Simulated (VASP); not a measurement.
# Ti(101̄0), layer by layer

A slab of 12 layers with Ti(101̄0) faces, relaxed. Computed with PBEsol in VASP (a plane-wave cutoff of 320 eV and 10 × 7 × 1 k-points). The map gives each layer's density of states an atom. Energies come in steps of 0.2 eV.

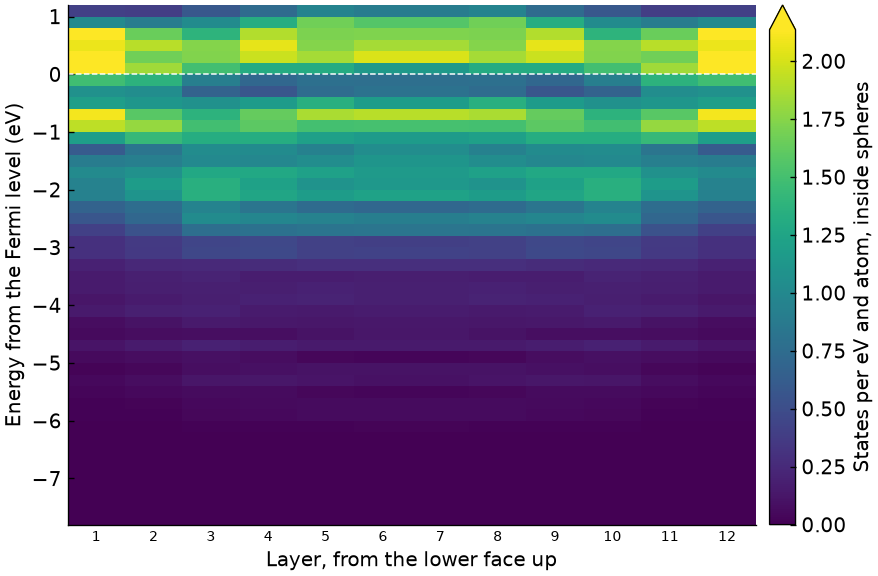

On average between 0 and 1 eV the outermost layers have 2.0 states per eV and atom, the middle layer 1.7. Between −4 and −2 eV the outermost layers have 0.38 states per eV and atom on average, the middle layer 0.53.

Cost of the run (VASP, SCF, PBEsol, Ti, 12 atoms, k-mesh 10×7×1, cutoff 320 eV): 2.3 min of wall time on 4 MPI ranks of AMD EPYC 7R43 (Zen 3), shared host.
